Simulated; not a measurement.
# Is the response still linear at 0.5 V/Å? 1T-CrTe2 under 1T-PtSSe, AC

The dipole of a slab grows in proportion to a weak field along its normal. Does the weak-field slope carry to a strong field?

Set-up. Plane waves with PAW datasets (the program's set soft_2), PBE-D4; atoms held at their relaxed places, 18 Å of vacuum, dipole correction, cell area 11.37 Å², spin-polarised, 18×18 k-points, smearing 0.02585 eV. Without field the slab has no gap over 0.05 eV.

```tsv
run	field (V/Å)	dipole (e·Å)
run 1	−0.10	−0.11724
run 2	0.00	−0.04653
run 3	0.10	0.02432
run 4	0.50	?
```

Q: Estimate the withheld value from the rows shown.

A least-squares line through the 3 rows shown has slope 0.707800 and intercept −0.046483; no row lies more than 0.00005 e·Å off it. A perfect conductor with that slope would be 180.95 × 0.70780 / 11.37 = 11.26 Å thick. At 0.50 it gives 0.707800 × 0.50 + (−0.046483) = 0.30742 e·Å, beyond the rows fitted. Rounding and scatter of the rows alone allow about ±0.00024 e·Å there.

The run itself gives 0.31112 e·Å: a miss of +0.00370 e·Å. That is 1.0 % of the induced dipole, a small departure from the straight line.

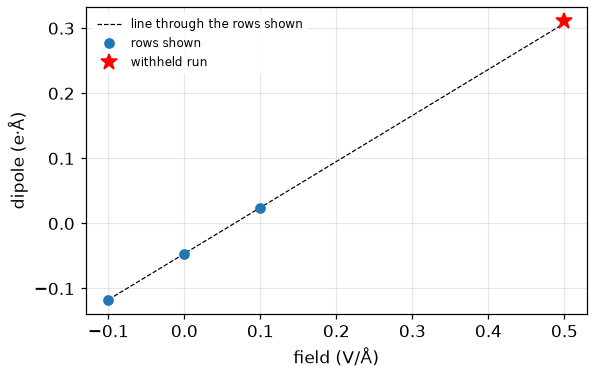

The fit and the withheld run.

**Limits.** Ions are held, so this is the electronic response. Of the series that stay linear within 1 %, this collection keeps about one in seven, and it keeps all that bend. With a small gap or none the response hangs on mesh and smearing, which were not varied here. Spin-orbit coupling is left out, which changes the bands of elements this heavy.

Measured cost of this study's runs, whether or not they are used above (PBE-D4, spin-polarised, CrTe2PtSeS, 6 atoms, cutoff 420 eV), all on 4 threads of Intel Xeon Gold 6455B (Sapphire Rapids), shared host:

| run | k-mesh | runs | wall time |
| --- | --- | --- | --- |
| cell relaxation | 12×12×1 | 1 | 3.6 min |
| SCF, bands and DOS | 18×18×1 | 2 | 47 to 50 s each |
| SCF and bands | 18×18×1 | 3 | 39 to 41 s each |
| relaxation of atoms | 12×12×1 | 2 | 36 to 55 s each |

[Logs are printed without paths, hosts, clocks, repeated set-up lines and the standing remarks that a program may print on its own settings, such as how far it seeks lower states.]
